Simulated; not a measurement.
## LiMgF3 (built on the sites of a database entry of BaLiF3): a soft mode frozen in

Wanted: the energy along a soft mode of LiMgF3 (built on the sites of a database entry of BaLiF3) and the structure at the end.

Method: DFT PBEsol, scalar-relativistic, plane waves, PAW.

The structure was built from a prototype and need not be the compound's stable phase.

## (1) Set-up

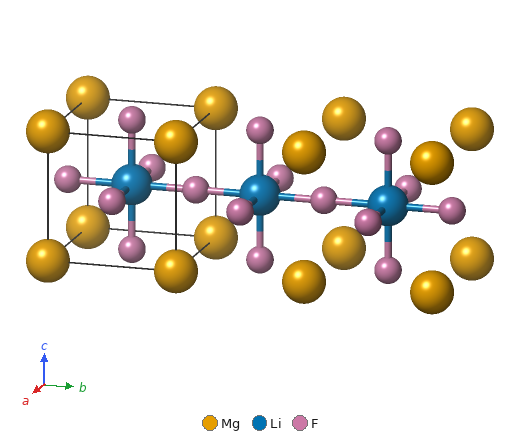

Start, viewed slightly off an axis; magnesium orange, lithium blue, fluorine pink. 1×3×1 cells are drawn. Some periodic images of atoms are drawn too.

As a file:

```cif
data_structure
_symmetry_space_group_name_H-M 'Pm-3m'
_symmetry_Int_Tables_number 221
_cell_length_a 3.5810
_cell_length_b 3.5810
_cell_length_c 3.5810
_cell_angle_alpha 90.000
_cell_angle_beta 90.000
_cell_angle_gamma 90.000
_cell_volume 45.92
loop_
_atom_site_label
_atom_site_type_symbol
_atom_site_symmetry_multiplicity
_atom_site_Wyckoff_symbol
_atom_site_fract_x
_atom_site_fract_y
_atom_site_fract_z
_atom_site_occupancy
Mg1 Mg 1 a 0.00000 0.00000 0.00000 1
Li1 Li 1 b 0.50000 0.50000 0.50000 1
F1 F 3 c 0.00000 0.50000 0.50000 1
```

## (2) Phonons on a q mesh

The cell comes from relaxations at this level that are not shown. Stability and thermal properties need the whole zone. Linear response on a 4×4×4 q mesh gives force constants as far as a supercell of that size would, and the tensors from the zone-centre run are typed in so that the long-range dipole term is interpolated apart.

Input file input.yaml:

```yaml
crystal:
  lattice:
    - [3.5809645263, 0.0, 0.0]
    - [0.0, 3.5809645263, 0.0]
    - [0.0, 0.0, 3.5809645263]
  atoms:
    - { symbol: Mg, position: [0.0, 0.0, 0.0] }
    - { symbol: Li, position: [0.5, 0.5, 0.5] }
    - { symbol: F, position: [0.0, 0.5, 0.5] }
    - { symbol: F, position: [0.5, 0.5, 0.0] }
    - { symbol: F, position: [0.5, 0.0, 0.5] }
kpoints:
  mp_grid: { grid: [8, 8, 8] }
hamiltonian:
  xc: pbesol
scf:
  occupations: { method: fixed }
output:
  eigenvalues: true
phonons:
  method: dfpt
  qmesh: [4, 4, 4]
  temperatures: { t_max: 1000, t_step: 50 }
  qpath:
    path:
      - [[0.0, 0.0, 0.0], [0.0, 0.5, 0.0], [0.5, 0.5, 0.0], [0.0, 0.0, 0.0], [0.5, 0.5, 0.5], [0.0, 0.5, 0.0]]
      - [[0.5, 0.5, 0.5], [0.5, 0.5, 0.0]]
    npoints: 10
  non_analytic_term:
    high_frequency_dielectric_tensor: [[2.4317, 0.0, 0.0], [0.0, 2.4317, 0.0], [0.0, 0.0, 2.4317]]
    born_effective_charges:
      - { species: Mg, tensor: [[2.4213, 0.0, 0.0], [0.0, 2.4213, 0.0], [0.0, 0.0, 2.4213]] }
      - { species: Li, tensor: [[0.9382, 0.0, 0.0], [0.0, 0.9382, 0.0], [0.0, 0.0, 0.9382]] }
      - { species: F, tensor: [[-1.0574, 0.0, 0.0], [0.0, -1.151, 0.0], [0.0, 0.0, -1.151]] }
      - { species: F, tensor: [[-1.151, 0.0, 0.0], [0.0, -1.151, 0.0], [0.0, 0.0, -1.0574]] }
      - { species: F, tensor: [[-1.151, 0.0, 0.0], [0.0, -1.0574, 0.0], [0.0, 0.0, -1.151]] }
    source: "zone-centre run at this cell"
```

Command:

```sh
$ dft run input.yaml --threads 4 --pin off --max-ram 7168MiB --backend cpu --events-out ev --progress --plain --runs-dir out
```

Numbers of over 12 decimals in the logs are rounded to 6 here.

The log of the run:

```text
Engine: dft, aarch64-unknown-linux-gnu
Pseudopotentials: kind: paw
Pseudopotential: Mg, paw, valence charge 10, recommended cutoff 420 eV (normal), Mg.paw
Pseudopotential: Li, paw, valence charge 3, recommended cutoff 420 eV (normal), Li.paw
Pseudopotential: F, paw, valence charge 7, recommended cutoff 420 eV (normal), F.paw
Functional definition: PBEsol
  exchange = pbesol_x
  correlation = pbesol_c
Crystal: 5 atoms, lattice volume = 45.920 Å³
Basis set: ecut = 420 eV, 895 PW (Γ), exchange–correlation on 48×48×48 points (8 copies of the dense FFT grid, shifted against one another)
Bands: 22, of which v1, the nominal top of the filled ones, is band 17 counted from 1 (16 counted from 0)
Symmetry: 48 space group operations
k-points: 35 of 512
Non-local potential: Mg, projectors of the file, l = 0: 3, l = 1: 2, l = 2: 1
Non-local potential: Li, projectors of the file, l = 0: 3, l = 1: 2, l = 2: 1
Non-local potential: F, projectors of the file, l = 0: 2, l = 1: 2, l = 2: 1
PAW form: soft (Blöchl's): semilocal exchange-correlation on the pseudo side does not see the compensation charge
PAW frozen core: Mg, regenerated for the run's functional, and the local potential with it (the file was generated under x = pbe(κ = 0.804, μ = 0.219515), c = pbe(β = 0.066725))
PAW frozen core: F, regenerated for the run's functional, and the local potential with it (the file was generated under x = pbe(κ = 0.804, μ = 0.219515), c = pbe(β = 0.066725))
PAW one-centre angular grid: Mg, 110 points (default); XC on 64 Gauss nodes
PAW one-centre angular grid: Li, 110 points (default); XC on 64 Gauss nodes
PAW one-centre angular grid: F, 110 points (default); XC on 64 Gauss nodes
Initial density: superposition of atomic densities (neutral atoms: chi_scale 0, normalization atom), corrected by the library's trained network
Initial wavefunctions: pseudopotential atomic-orbital guess
Functional: x = pbesol(κ = 0.804, μ = 0.123457), c = pbesol(β = 0.046)
SCF iter   1: F=—  HF=-4521.924000 eV  |F-HF|=—  |Δ(HF+E_count)|=         —  Δρ=1.71e-2  dr2=8.22e-2  ethr=1.77e-3  ⟨swp⟩=4.5  Hψ=3168  notcnv=0  defer=90
preconditioner: auto → Resta (q_TF=auto, 2.595 Å⁻¹)  ε∞=3.3  [insulator: Δε(μ)=3.525 eV  Ē_g=17.590 eV  n_scr=18 (ndim 8)  ℏωp=26.8 eV  f_vac=0.000  ε∞_Penn≈3.3]
SCF iter   2: F=—  HF=-4521.898295 eV  |F-HF|=—  |Δ(HF+E_count)|=   2.57e-2  Δρ=2.92e-3  dr2=1.37e-3  ethr=2.42e-4  ⟨swp⟩=2.2  Hψ=1473  notcnv=0  defer=94
SCF iter   3: F=—  HF=-4521.898166 eV  |F-HF|=—  |Δ(HF+E_count)|=   1.30e-4  Δρ=1.39e-3  dr2=5.28e-4  ethr=4.03e-6  ⟨swp⟩=2.0  Hψ=1268  notcnv=0  defer=97
SCF iter   4: F=—  HF=-4521.898188 eV  |F-HF|=—  |Δ(HF+E_count)|=   2.20e-5  Δρ=6.23e-4  dr2=1.17e-4  ethr=1.55e-6  ⟨swp⟩=2.0  Hψ=813  notcnv=0  defer=97
SCF iter   5: F=—  HF=-4521.898171 eV  |F-HF|=—  |Δ(HF+E_count)|=   1.66e-5  Δρ=1.32e-4  dr2=7.25e-6  ethr=3.45e-7  ⟨swp⟩=2.8  Hψ=1380  notcnv=0  defer=35
SCF iter   6: F=—  HF=-4521.898171 eV  |F-HF|=—  |Δ(HF+E_count)|=   5.32e-9  Δρ=1.53e-5  dr2=1.39e-7  ethr=2.13e-8  ⟨swp⟩=2.1  Hψ=1049  notcnv=0  defer=35
SCF iter   7: F=—  HF=-4521.898171 eV  |F-HF|=—  |Δ(HF+E_count)|=   4.27e-7  Δρ=2.41e-6  dr2=1.95e-9  ethr=4.08e-10  ⟨swp⟩=2.1  Hψ=1202  notcnv=0  defer=35
SCF iter   8: F=—  HF=-4521.898171 eV  |F-HF|=—  |Δ(HF+E_count)|=  4.31e-10  Δρ=2.35e-7  dr2=1.68e-11  ethr=5.74e-12  ⟨swp⟩=2.1  Hψ=1185  notcnv=0  defer=35
SCF iter   9: F=-4521.898171 eV  HF=-4521.898171 eV  |F-HF|=2.73e-12  |Δ(HF+E_count)|=  2.00e-11  Δρ=3.73e-8  dr2=5.18e-13  ethr=1.00e-12  ⟨swp⟩=9.5  Hψ=3889  notcnv=0
SCF 1 converged in 9 iterations: F = -4521.898171 eV  dr2 = 5.18e-13
  greatest PAW one-centre occupation: 1.001 electrons in one spin orbital (limit 2), on the Li atom at site 1 (counted from 0), in its partial waves of l = 0
NSCF: frozen V_eff on 35 k-points
NSCF: frozen V_eff on 125 k-points
DFPT response loops at q = (0, 0, 0) (fractional): preconditioner auto → none (the input reference at scf.mixing.eps_inf says where Resta's filter doesn't serve); β = 0.50; Broyden in place of MSR1
NSCF: frozen V_eff on 400 k-points
DFPT response loops at q = (0, 0, 0.25) (fractional): mixed as the last ones told, above
NSCF: frozen V_eff on 250 k-points
DFPT response loops at q = (0, 0, -0.5) (fractional): preconditioner auto → Resta (q_TF=auto, 2.595 Å⁻¹)  ε∞=4.0 (no band partly filled); β = 1.00, the filter's whole step (`scf.mixing.beta` (0.50) is not read by the response loops at its default; to damp them type it under 1.00, their step now; it binds the ground state too); Broyden in place of MSR1
NSCF: frozen V_eff on 640 k-points
DFPT response loops at q = (0, 0.25, 0.25) (fractional): preconditioner auto → none (the input reference at scf.mixing.eps_inf says where Resta's filter doesn't serve); β = 0.50; Broyden in place of MSR1
NSCF: frozen V_eff on 400 k-points
DFPT response loops at q = (0, 0.25, -0.5) (fractional): preconditioner auto → Resta (q_TF=auto, 2.595 Å⁻¹)  ε∞=4.0 (no band partly filled); β = 1.00, the filter's whole step (`scf.mixing.beta` (0.50) is not read by the response loops at its default; to damp them type it under 1.00, their step now; it binds the ground state too); Broyden in place of MSR1
NSCF: frozen V_eff on 250 k-points
DFPT response loops at q = (0, -0.5, -0.5) (fractional): mixed as the last ones told, above
NSCF: frozen V_eff on 1024 k-points
DFPT response loops at q = (0.25, 0.25, 0.25) (fractional): preconditioner auto → none (the input reference at scf.mixing.eps_inf says where Resta's filter doesn't serve); β = 0.50; Broyden in place of MSR1
NSCF: frozen V_eff on 640 k-points
DFPT response loops at q = (0.25, 0.25, -0.5) (fractional): preconditioner auto → Resta (q_TF=auto, 2.595 Å⁻¹)  ε∞=4.0 (no band partly filled); β = 1.00, the filter's whole step (`scf.mixing.beta` (0.50) is not read by the response loops at its default; to damp them type it under 1.00, their step now; it binds the ground state too); Broyden in place of MSR1
NSCF: frozen V_eff on 400 k-points
DFPT response loops at q = (0.25, -0.5, -0.5) (fractional): preconditioner auto → none (the input reference at scf.mixing.eps_inf says where Resta's filter doesn't serve); β = 0.50; Broyden in place of MSR1
NSCF: frozen V_eff on 250 k-points
DFPT response loops at q = (-0.5, -0.5, -0.5) (fractional): mixed as the last ones told, above
SCF converged after 9 iterations
Free energy (F): -4521.898171 eV
Harris-Foulkes:  -4521.898171 eV  (|F-HF|=2.73e-12)
Internal energy: -4521.898171 eV  (E = F + TS)
E sigma→0 (E₀):  -4521.898171 eV
Fermi energy:    3.694136 eV
--- Per-component energies (eV) ---
  E_band       = -496.134997
  E_kinetic    = 722.198482
  E_local      = -2994.832021  (includes V_loc(G=0)·N_el)
  E_nonlocal   = 284.510550
  E_hartree    = 1044.964816
  E_xc         = -277.384291
  E_vxc        = -358.205418  (∫ρ·V_xc dr)
  E_paw        = -883.879233  (= ΣΔE_a)
  E_vpaw       = -239.742405  (= ΣTr[D̂ρ^β])
  E_aug_tail   = 0.006183  (compensation charges beyond the density's cutoff)
  E_ewald      = -2417.668847
  E_core_change = 0.186190  (= ΣΔE_core)
  E_smearing   = -0.000000  (= −TS)
  E_closure    = 0.000000  (closes the sum)
  Σ components = -4521.898171   (vs F -4521.898171, Δ=0.00e0)
--- Band table (eV; the first three rows and the last of 35) ---
  k-point 0: bands = [... 13 lower, 2.7011, 3.4348, 3.4348, 3.4348, 7.4334, 16.0539, 16.0539, 18.4144, ... 1 higher]
  k-point 1: bands = [... 13 lower, 2.6488, 3.2149, 3.3856, 3.3856, 7.8255, 15.4801, 16.3140, 18.1769, ... 1 higher]
  k-point 2: bands = [... 13 lower, 2.4707, 2.7790, 3.2950, 3.2950, 8.7767, 14.3268, 16.9776, 17.7296, ... 1 higher]
  k-point 34: bands = [... 13 lower, 3.5203, 3.6941, 3.6941, 3.6941, 10.2566, 15.9847, 15.9847, 15.9847, ... 1 higher]
--- Phonons (Γ-DFPT): 4 representative perturbations + reference (Σ response iterations 14) ---
  ASR residual: 1.038e-3 → 0.000e0 eV/Å²; symmetrization residual: 2.658e-6 eV/Å²
  ASR residual per site (eV/Å²): 4.57e-5 1.02e-3 1.04e-3 1.04e-3 1.04e-3
  Γ frequencies (cm⁻¹): -227.61 -227.61 -227.61 -101.96 -101.96 -101.96 0.00 0.00 0.00 387.50 387.50 387.50 682.80 682.80 682.80
--- Phonons (arbitrary-q DFPT): 10 irreducible q on the 4×4×4 mesh ---
  q = [0.0000, 0.0000, 0.0000] (star 1, of the zone-centre solve; hermiticity 3.45e-7, symmetrization 2.79e-13): -227.61 -227.61 -227.61 -101.96 -101.96 -101.96 -0.00 0.00 0.00 387.50 387.50 387.50 682.80 682.80 682.80
  q = [0.0000, 0.0000, 0.2500] (star 6, 9 solved perturbations in 1560 linear systems a pass and spin channel, the states on 200 of 512 k-point pairs; hermiticity 2.63e-7, symmetrization 4.20e-13): -218.94 -218.94 -99.18 -99.18 -73.84 105.44 105.44 171.07 317.85 373.66 373.66 442.62 681.95 681.95 713.43
  q = [0.0000, 0.0000, -0.5000] (star 3, 9 solved perturbations in 975 linear systems a pass and spin channel, the states on 125 of 512 k-point pairs; hermiticity 2.68e-7, symmetrization 5.33e-9): -207.59 -207.59 -117.08 -117.08 -28.09 169.98 169.98 276.25 287.87 354.79 354.79 523.24 650.23 681.10 681.10
  q = [0.0000, 0.2500, 0.2500] (star 12, 9 solved perturbations in 2460 linear systems a pass and spin channel, the states on 320 of 512 k-point pairs; hermiticity 2.75e-7, symmetrization 2.74e-14): -227.02 -207.78 -178.33 -106.79 38.52 93.33 176.21 238.52 299.34 360.82 422.70 448.64 655.12 681.18 716.33
  q = [0.0000, 0.2500, -0.5000] (star 12, 15 solved perturbations on 200 of 512 k-point pairs; hermiticity 2.67e-7, symmetrization 2.38e-9): -239.64 -192.51 -185.60 -149.40 -38.15 147.85 243.50 251.15 316.35 343.66 423.57 501.47 649.24 680.00 680.40
  q = [0.0000, -0.5000, -0.5000] (star 3, 9 solved perturbations in 975 linear systems a pass and spin channel, the states on 125 of 512 k-point pairs; hermiticity 2.52e-7, symmetrization 1.19e-8): -284.88 -198.51 -198.51 -170.24 113.03 113.03 277.45 277.45 329.15 342.05 425.09 545.25 648.45 648.45 679.71
  q = [0.2500, 0.2500, 0.2500] (star 8, 4 solved perturbations in 1376 linear systems a pass and spin channel, the states on 512 of 512 k-point pairs; hermiticity 5.97e-8, symmetrization 1.78e-13): -220.20 -220.20 -211.04 -149.08 -149.08 74.79 261.87 261.87 312.34 409.14 409.14 459.33 653.17 653.17 717.33
  q = [0.2500, 0.2500, -0.5000] (star 12, 9 solved perturbations in 2460 linear systems a pass and spin channel, the states on 320 of 512 k-point pairs; hermiticity 1.12e-7, symmetrization 8.63e-9): -241.23 -232.83 -195.19 -193.65 -130.43 -96.16 290.65 309.98 332.85 389.46 421.70 501.40 643.58 651.35 690.06
  q = [0.2500, -0.5000, -0.5000] (star 6, 9 solved perturbations in 1560 linear systems a pass and spin channel, the states on 200 of 512 k-point pairs; hermiticity 9.12e-8, symmetrization 1.84e-8): -285.71 -234.70 -234.70 -177.23 -155.16 -155.16 334.19 334.19 352.20 387.86 424.35 540.46 638.40 638.40 668.33
  q = [-0.5000, -0.5000, -0.5000] (star 1, 4 solved perturbations in 350 linear systems a pass and spin channel, the states on 125 of 512 k-point pairs; hermiticity 6.27e-8, symmetrization 2.92e-8): -286.54 -286.54 -286.54 -184.95 -184.95 -184.95 362.42 362.42 362.42 423.60 423.60 578.90 629.11 629.11 629.11
  sum rule: each row above includes the acoustic sum rule's correction from the zone centre's row sums; it moved no ω² by more than (6.32 cm⁻¹)²
  mesh force constants: q→R imaginary residual 1.24e-18; ASR residual 1.038e-3 → 0.000e0 eV/Å²; symmetrization residual 1.066e-14 eV/Å²
  interpolated dispersion: 63 rows × 15 modes
  density of states and harmonic sums: on the 20×20×20 q-mesh, interpolated from the force constants of a 4×4×4 supercell (with the dipole–dipole term of supplied tensors)
  largest difference from the sums on the solved wave vectors: F 9.45e-3 eV, S 1.23e-5 and C_V 3.46e-6 eV/K
  zero-point energy: 0.259632 eV/cell   skipped modes (ω ≤ 0): 1477, of them read as no rigid motion or as one in doubt: 1474 (5.158e0 modes/cell left out, lowest -286.54 cm⁻¹)   left out of the sums: 3.44e-1 of the cell's modes: C_V's classical limit lies that fraction below 3 k_B per atom; for a crystal, a wire or a layer, F and S can be off by more, and a phonons.interpolated_qmesh denser along its periods is the remedy for the sampling
```

Elapsed: 13 min, on 4 threads of Arm Neoverse N1, shared host; peak memory 1.4 GiB; 37 min of CPU time.

Reading the cycles: dr2 is the Hartree energy of the density residual (eV), the measure of convergence; HF is the Harris–Foulkes estimate of the energy, which meets the free energy F at convergence.

This step gave:

| Quantity | Value |
| --- | --- |
| gap on the k-mesh | 3.739 eV |
| volume per atom | 9.184 Å³ |
| sum-rule residual before enforcement | 0.001038 eV/Å² |
| lowest frequency on the path | -286.5 cm⁻¹ |
| point group | m-3m |
| highest frequency on the path or at a solved wavevector | 749.1 cm⁻¹ |
| highest optical mode at the zone centre (no LO-TO term) | 682.8 cm⁻¹ |
| lowest optical zone-centre mode | -227.6 cm⁻¹ |
| lowest mode on the q mesh (acoustic modes at Γ apart) | -286.5 cm⁻¹ |

Frequencies (cm⁻¹) solved at each irreducible wavevector; negative means imaginary. Frequencies by wavevector, by row:

```tsv
q in reciprocal lattice units	star	mode 1	mode 2	mode 3	mode 4	mode 13	mode 14	mode 15
0 0 0	1	-227.6	-227.6	-227.6	-102	682.8	682.8	682.8
0 0 0.25	6	-218.9	-218.9	-99.2	-99.2	682	682	713.4
0 0 -0.5	3	-207.6	-207.6	-117.1	-117.1	650.2	681.1	681.1
0 0.25 0.25	12	-227	-207.8	-178.3	-106.8	655.1	681.2	716.3
0 0.25 -0.5	12	-239.6	-192.5	-185.6	-149.4	649.2	680	680.4
0 -0.5 -0.5	3	-284.9	-198.5	-198.5	-170.2	648.5	648.5	679.7
0.25 0.25 0.25	8	-220.2	-220.2	-211	-149.1	653.2	653.2	717.3
0.25 0.25 -0.5	12	-241.2	-232.8	-195.2	-193.7	643.6	651.4	690.1
0.25 -0.5 -0.5	6	-285.7	-234.7	-234.7	-177.2	638.4	638.4	668.3
-0.5 -0.5 -0.5	1	-286.5	-286.5	-286.5	-184.9	629.1	629.1	629.1
```

Interpolated from a 4×4×4 q mesh, with the LO-TO term (at Γ the limit along the path; where Γ stands inside the path, tables give the limit on arrival). Phonon branches along the path, in cm⁻¹:

```tsv
point	branch 1	branch 2	branch 3	branch 4	branch 12	branch 13	branch 14	branch 15
Γ	-228	-228	-102	-102	409	683	683	749
X	-208	-208	-117	-117	523	650	681	681
M	-285	-198	-198	-170	545	648	648	680
Γ	-228	-228	-102	-102	409	683	683	749
R	-286	-286	-286	-185	579	629	629	629
X	-208	-208	-117	-117	523	650	681	681
jump to R	-286	-286	-286	-185	579	629	629	629
M	-285	-198	-198	-170	545	648	648	680
```

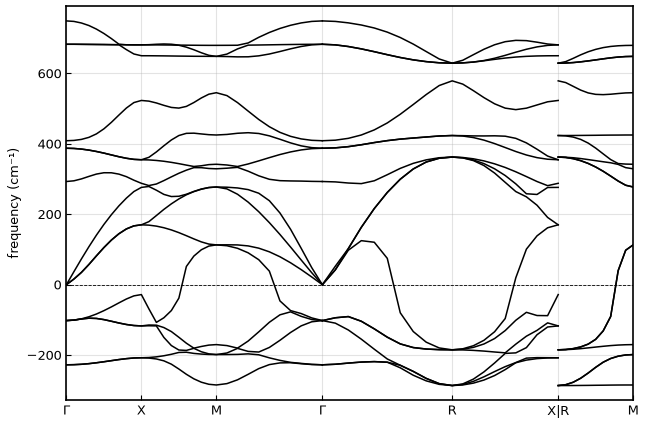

Phonon branches along the path.

Symmetry leaves 10 wavevectors to solve. The lowest mode among them, the acoustic zeros apart, lies at q = (-0.5, -0.5, -0.5) and is imaginary, 286.5i cm⁻¹, so the energy falls along it.

## (3) The mode frozen in, largest atomic shift 0 Å

The mode followed lies at q = (-0.5, -0.5, -0.5) with frequency 286.5i cm⁻¹ and is 3-fold degenerate, the softest among the wavevectors solved. At small amplitude the distorted cell has space group no. 74 by a symmetry search on the positions. The undistorted cell that holds it gives the zero of energy on the same k mesh.

System of this step: LiMgF3 (built on the sites of a database entry of BaLiF3). It takes space group Pm-3m (No. 221, cubic). The conventional cell has a = 3.581 Å, b = 3.581 Å, c = 3.581 Å, α = 90.00°, β = 90.00°, γ = 90.00°. Mg has 12 F at 2.53 Å nearest. Nearest to Li lie 6 F at 1.79 Å. Nearest to F lie 2 Li at 1.79 Å and 4 Mg at 2.53 Å. Farther neighbours and most contacts between anions are not listed.

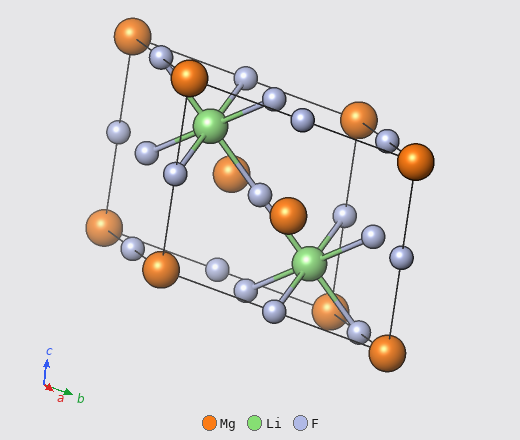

The cell of this step (magnesium orange, lithium green, fluorine light blue). Some periodic images of atoms are drawn too.

Input file input.yaml:

```yaml
crystal:
  lattice:
    - [3.5809645263, 3.5809645263, 0.0]
    - [3.5809645263, 0.0, 3.5809645263]
    - [3.5809645263, 0.0, -3.5809645263]
  atoms:
    - { symbol: Mg, position: [0.0, 0.5, 0.5] }
    - { symbol: Mg, position: [0.0, 0.0, 1.0] }
    - { symbol: Li, position: [0.5, 0.25, 0.75] }
    - { symbol: Li, position: [0.5, 0.75, 0.25] }
    - { symbol: F, position: [0.5, 0.5, 0.0] }
    - { symbol: F, position: [0.5, 0.0, 0.5] }
    - { symbol: F, position: [0.5, 0.5, 0.5] }
    - { symbol: F, position: [0.5, 0.0, 0.0] }
    - { symbol: F, position: [0.0, 1.0, 0.5] }
    - { symbol: F, position: [0.0, 0.5, 0.0] }
kpoints:
  mp_grid: { grid: [6, 6, 6] }
hamiltonian:
  xc: pbesol
scf:
  occupations: { method: gaussian, width: 0.02 }
output:
  forces: true
  stress: true
  eigenvalues: true
```

The log of the run:

```text
[...]
Crystal: 10 atoms, lattice volume = 91.840 Å³
Basis set: ecut = 420 eV, 1807 PW (Γ), exchange–correlation on 72×72×72 points (8 copies of the dense FFT grid, shifted against one another)
Bands: 44, of which v1, the nominal top of the filled ones, is band 34 counted from 1 (33 counted from 0)
Symmetry: 96 space group operations
[...]
k-points: 16 of 216
[...]
k-point 0: bands = [... 30 lower, 3.5203, 3.6942, 3.6942, 3.6942, 7.4334, 10.2566, 15.9847, 15.9847, ... 4 higher]
  k-point 1: bands = [... 30 lower, 3.4156, 3.6146, 3.6146, 3.6227, 7.9443, 10.5308, 15.1077, 15.7390, ... 4 higher]
  k-point 2: bands = [... 30 lower, 3.4211, 3.4309, 3.5430, 3.5430, 9.1146, 10.9601, 14.1927, 15.4620, ... 4 higher]
  k-point 15: bands = [... 30 lower, 3.0386, 3.2306, 3.3846, 3.4616, 11.0486, 11.5293, 12.5315, 13.4744, ... 4 higher]
[key lines of the parts left out:]
SCF converged after 7 iterations
Free energy (F): -9043.796965 eV
Fermi energy:    5.563826 eV
P = ⅓ Tr σ = 0.0089 GPa (0.089 kbar)
```

The job ended after 2.3 s (4 threads; peak memory 0.4 GiB).

This step gave:

```yaml
pressure: 0.008918 GPa
energy_from_the_undistorted_cell: 0 meV/atom
```

At this level the gap is 3.74 eV on the k-mesh of the self-consistent run, which can miss the band edges.

(Part 1 of 3 ends here.)

[Logs are printed without paths, hosts, clocks, repeated set-up lines and the standing remarks that a program may print on its own settings, such as how far it seeks lower states.]

[Hosts, paths, dates, database ids (printed as entryN), source tags and the programs' standing remarks are cut or masked in the printed files.]
